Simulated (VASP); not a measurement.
# Adsorption sites of OH on Ag(100), part 3 of 7

Aim: adsorption energies of OH on the high-symmetry sites of Ag(100), at a coverage of 1/4.

VASP 6.6.1, plane waves and PAW; the level of theory is named at each step.

So far. Step 3 (The bulk reference, job self-consistent run, k-mesh …): The run ends at a pressure of 0.26 GPa. Step 4 (Surface relaxation): The run ended after 7 ionic steps, 0.023 eV below its first step, once the forces on the free atoms met EDIFFG = -0.03.

### 5. Vacuum level and density of states

Level of this step: PBEsol; plane waves and PAW (Ag) (VASP).

A static run writes the electrostatic potential without exchange and correlation (LVHAR), which is flat in the vacuum and gives the level to count from. The dipole correction cancels the field that unlike faces would set up across the vacuum.

Input file INCAR:

```
SYSTEM = Ag
PREC = Normal
ENCUT = 440
EDIFF = 1E-06
NELM = 120
ISMEAR = 1
SIGMA = 0.15
LREAL = Auto
ALGO = Fast
GGA = PS
NBANDS = 109
LASPH = .TRUE.
LORBIT = 11
LWAVE = .FALSE.
LCHARG = .FALSE.
KPAR = 2
NCORE = 2
IDIPOL = 3
LDIPOL = .TRUE.
DIPOL = 0.5 0.5 0.5
LVHAR = .TRUE.
LVACPOTAV = .TRUE.
NEDOS = 1500
```

Input file POSCAR:

```
Ag
1.0
    5.7288599428      0.0000000000      0.0000000000
    0.0000000000      5.7288599428      0.0000000000
    0.0000000000      0.0000000000     21.0763735710
Ag
16
Selective dynamics
Direct
    0.2500000000      0.2500000000      0.3558486900  F F F
    0.7500000000      0.2500000000      0.3558486900  F F F
    0.2500000000      0.7500000000      0.3558486900  F F F
    0.7500000000      0.7500000000      0.3558486900  F F F
    0.0000000000      0.0000000000      0.4519495600  F F F
    0.5000000000      0.0000000000      0.4519495600  F F F
    0.0000000000      0.5000000000      0.4519495600  F F F
    0.5000000000      0.5000000000      0.4519495600  F F F
    0.2500000000      0.2500000000      0.5487188889  T T T
    0.7500000000      0.2500000000      0.5487188889  T T T
    0.2500000000      0.7500000000      0.5487188889  T T T
    0.7500000000      0.7500000000      0.5487188889  T T T
    0.0000000000      0.0000000000      0.6423821062  T T T
    0.5000000000      0.0000000000      0.6423821062  T T T
    0.0000000000      0.5000000000      0.6423821062  T T T
    0.5000000000      0.5000000000      0.6423821062  T T T
```

Input file KPOINTS:

```
Automatic mesh
0
Gamma
4 4 1
0 0 0
```

The projector-augmented-wave data sets are Ag (PBE family, release 64).

Launch:

```console
mpirun -np 4 vasp_std
```

Log:

```text
[... set-up lines as in an earlier step ...]
 entering main loop
       N       E                     dE             d eps       ncg     rms          rms(c)
DAV:   1     0.103312866627E+04    0.10331E+04   -0.75000E+04  1316   0.124E+03
DAV:   2    -0.137993914943E+02   -0.10469E+04   -0.99023E+03  1423   0.289E+02
DAV:   3    -0.525042652702E+02   -0.38705E+02   -0.37857E+02  1424   0.541E+01
DAV:   4    -0.530805244540E+02   -0.57626E+00   -0.57489E+00  1507   0.658E+00
DAV:   5    -0.530920221637E+02   -0.11498E-01   -0.11491E-01  1520   0.922E-01    0.207E+01
RMM:   6    -0.484265796231E+02    0.46654E+01   -0.16044E+01  1316   0.140E+01    0.125E+01
RMM:   7    -0.482429058923E+02    0.18367E+00   -0.12258E+00  1356   0.288E+00    0.629E+00
RMM:   8    -0.482227135775E+02    0.20192E-01   -0.15523E-01  1417   0.116E+00    0.101E+00
RMM:   9    -0.482237353875E+02   -0.10218E-02   -0.52274E-02  1458   0.613E-01    0.565E-01
RMM:  10    -0.481938381277E+02    0.29897E-01   -0.13763E-02  1465   0.287E-01    0.185E-01
RMM:  11    -0.481926673527E+02    0.11708E-02   -0.15452E-03  1450   0.109E-01    0.994E-02
RMM:  12    -0.481926753870E+02   -0.80344E-05   -0.10157E-03  1459   0.895E-02    0.364E-02
RMM:  13    -0.481927462268E+02   -0.70840E-04   -0.18167E-04  1458   0.414E-02    0.225E-02
RMM:  14    -0.481928542300E+02   -0.10800E-03   -0.13453E-04  1511   0.255E-02    0.129E-02
RMM:  15    -0.481929708610E+02   -0.11663E-03   -0.66273E-05  1511   0.154E-02    0.949E-03
RMM:  16    -0.481930541654E+02   -0.83304E-04   -0.16472E-05  1397   0.878E-03    0.443E-03
RMM:  17    -0.481931553769E+02   -0.10121E-03   -0.15272E-05  1180   0.609E-03    0.313E-03
RMM:  18    -0.481932053736E+02   -0.49997E-04   -0.37718E-06  1023   0.385E-03    0.199E-03
RMM:  19    -0.481932657463E+02   -0.60373E-04   -0.18818E-06   959   0.220E-03    0.114E-03
RMM:  20    -0.481932939035E+02   -0.28157E-04   -0.62790E-07   844   0.133E-03    0.533E-04
RMM:  21    -0.481933148847E+02   -0.20981E-04   -0.81623E-07   730   0.108E-03    0.623E-04
RMM:  22    -0.481933168364E+02   -0.19516E-05   -0.69696E-08   438   0.688E-04    0.126E-04
RMM:  23    -0.481933172675E+02   -0.43114E-06   -0.20449E-08   403   0.670E-04
 -----------------------------------------------------------------------------
|                                                                             |
|           W    W    AA    RRRRR   N    N  II  N    N   GGGG   !!!           |
|           W    W   A  A   R    R  NN   N  II  NN   N  G    G  !!!           |
|           W    W  A    A  R    R  N N  N  II  N N  N  G       !!!           |
|           W WW W  AAAAAA  RRRRR   N  N N  II  N  N N  G  GGG   !            |
|           WW  WW  A    A  R   R   N   NN  II  N   NN  G    G                |
|           W    W  A    A  R    R  N    N  II  N    N   GGGG   !!!           |
|                                                                             |
|     Did not find any points to average over, which means that no vacuum     |
|     field-free region was found. Please increase the size of  your cell     |
|     in the dimension of the dipole correction to obtain accurate            |
|     workfunction values.                                                    |
|                                                                             |
 -----------------------------------------------------------------------------

   1 F= -.48193317E+02 E0= -.48188605E+02  d E =-.141370E-01
```

Wall time 1.9 min (4 MPI ranks of Intel Xeon Platinum 8488C (Sapphire Rapids), shared host); peak memory 1.1 GiB.

From OUTCAR (step 5):

```text
   NELECT =     176.0000    total number of electrons

 dipolmoment           0.000000      0.000000     -0.001741 electrons x Angstroem

 E-fermi :   0.7245

 k-point     1 :       0.0000    0.0000    0.0000
  band No.  band energies     occupation
    ...
     84       0.2868      2.00029
     85       0.2868      2.00029
     86       0.2986      2.00045
     87       0.2986      2.00045
     88       0.4741      2.03979
     89       0.7984      0.26737
     90       0.7984      0.26737
     91       0.8223      0.11593
     92       0.8223      0.11593
     93       2.0290     -0.00000
    ...

  Total       -3.9781777     -3.9781777     -2.2985136      0.0000000     -0.0000000      0.0000000
  in kB       -9.2143026     -9.2143026     -5.3238446      0.0000000     -0.0000000      0.0000000
  external PRESSURE =      -7.9174832 kB  Pullay stress =       0.0000000 kB

 POSITION                                       TOTAL-FORCE (eV/Angst)
 -----------------------------------------------------------------------------------
      1.43221      1.43221      7.50000         0.000000      0.000000      0.176145
      4.29664      1.43221      7.50000        -0.000000     -0.000000      0.176145
      1.43221      4.29664      7.50000         0.000000      0.000000      0.176145
      4.29664      4.29664      7.50000         0.000000      0.000000      0.176145
      0.00000      0.00000      9.52546        -0.000000      0.000000     -0.139010
      2.86443      0.00000      9.52546        -0.000000      0.000000     -0.139010
      0.00000      2.86443      9.52546        -0.000000      0.000000     -0.139010
      2.86443      2.86443      9.52546        -0.000000      0.000000     -0.139010
      1.43221      1.43221     11.56500        -0.000000     -0.000000     -0.010873
      4.29664      1.43221     11.56500         0.000000     -0.000000     -0.010873
      1.43221      4.29664     11.56500        -0.000000     -0.000000     -0.010873
      4.29664      4.29664     11.56500        -0.000000      0.000000     -0.010873
      0.00000      0.00000     13.53909         0.000000      0.000000     -0.026262
      2.86443      0.00000     13.53909         0.000000      0.000000     -0.026262
      0.00000      2.86443     13.53909        -0.000000      0.000000     -0.026262
      2.86443      2.86443     13.53909        -0.000000      0.000000     -0.026262
 -----------------------------------------------------------------------------------
    total drift:                                0.000000      0.000000      0.171339

  FREE ENERGIE OF THE ION-ELECTRON SYSTEM (eV)
  ---------------------------------------------------
  free  energy   TOTEN  =       -48.1933172675 eV

  energy  without entropy=      -48.1791802312  energy(sigma->0) =      -48.18860492

 vacuum level on the upper side and lower side of the slab         4.946         4.956

[... 7 parts as in an earlier step ...]

[... 10 further parts left out ...]
```

This step gave:

```yaml
electronic_cycles: 23
dipole_moment: 0, 0, -0.001741 e·Å
vacuum_levels: 4.946, 4.956 eV
work_functions_of_the_upper_and_lower_face: 4.221, 4.232 eV
```

The planar average of the electrostatic potential oscillates, so the rows of the table below give means over windows of 2 Å about each position, cut where the curve ends. Its maxima inside the range that stand out by 2 % of the span (Å: eV): 8.5: -0.679, 10.5: -0.552, 12.6: -1.28. Its minima: 7.5: -15.3, 9.6: -15.4, 11.6: -15.4, 13.6: -15.3.

Zero at the Fermi level. The planar average of the electrostatic potential by height; means over each step:

```
height (Å)  planar average of the electrostatic potential (eV)
         0                                                4.23
         2                                                4.23
         4                                                4.22
         6                                                1.81
         8                                               -8.45
        10                                               -8.48
        12                                               -8.84
        14                                               -6.91
        16                                                4.06
        18                                                4.22
        20                                                4.22
```

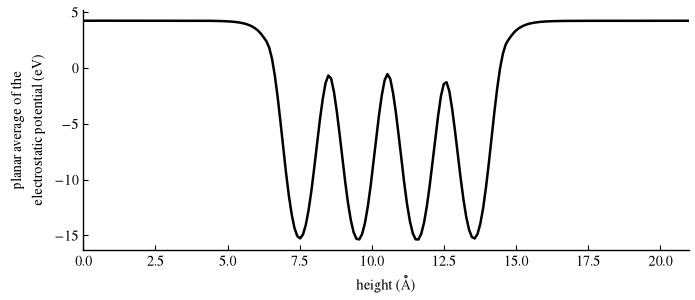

Planar average of the electrostatic potential against height.

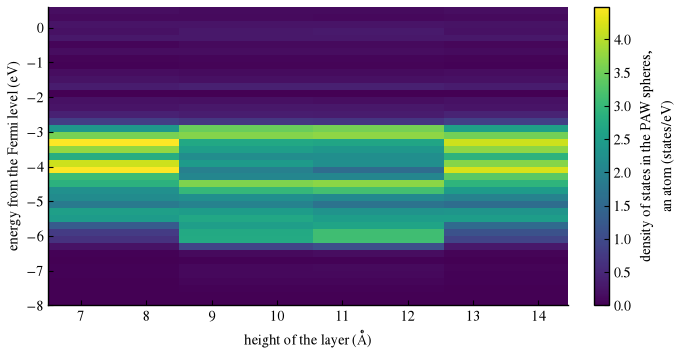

Density of states in the PAW spheres, an atom over height of the layer and energy from the Fermi level.

Force by atom:

```
atom  x (eV/Å)  y (eV/Å)  z (eV/Å)   size
 Ag1     0.000     0.000     0.176  0.176
 Ag2     0.000     0.000     0.176  0.176
 Ag3     0.000     0.000     0.176  0.176
 Ag4     0.000     0.000     0.176  0.176
 Ag5     0.000     0.000    -0.139  0.139
 Ag6     0.000     0.000    -0.139  0.139
 Ag7     0.000     0.000    -0.139  0.139
 Ag8     0.000     0.000    -0.139  0.139
 Ag9     0.000     0.000    -0.011  0.011
Ag10     0.000     0.000    -0.011  0.011
Ag11     0.000     0.000    -0.011  0.011
Ag12     0.000     0.000    -0.011  0.011
Ag13     0.000     0.000    -0.026  0.026
Ag14     0.000     0.000    -0.026  0.026
Ag15     0.000     0.000    -0.026  0.026
Ag16     0.000     0.000    -0.026  0.026
```

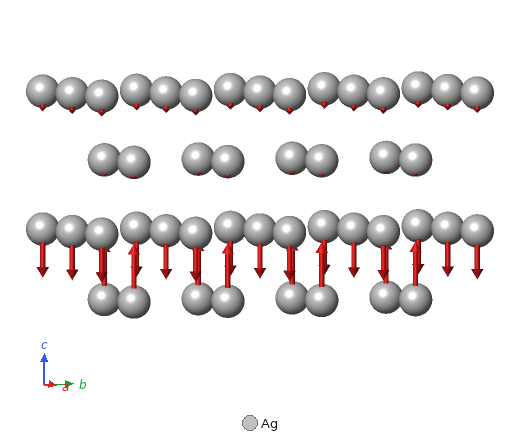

Force as arrows, the longest 0.176 eV/Å. 1×2×1 cells are drawn. Some periodic images of atoms are drawn too.

The map of layer states is cut here 0.5 eV above the Fermi level, so it leaves out the states above that.

The vacuum level lies 4.22 eV above the Fermi level at the upper face; both faces agree, as the slab has next to no dipole.

The program found no field-free point at its default tolerance, but its printed level agrees with the flat part of the planar average.

On this mesh the fine structure of the density of states is sampling noise, and high empty states may be cut by the number of bands.

(Continued in part 4 of 7.)

[Lines on the potential files, build, host, timing and source positions are cut from VASP's logs without a mark.]

[Logs are printed without paths, hosts, clocks, repeated set-up lines and the standing remarks that a program may print on its own settings, such as how far it seeks lower states.]

[Hosts, paths, dates, database ids (printed as entryN), source tags and the programs' standing remarks are cut or masked in the printed files.]

[Runs that stopped without an error message from VASP are left out.]

[In band tables of VASP the shares of atoms and orbitals are scaled to a sum of 1 inside the atoms' spheres.]
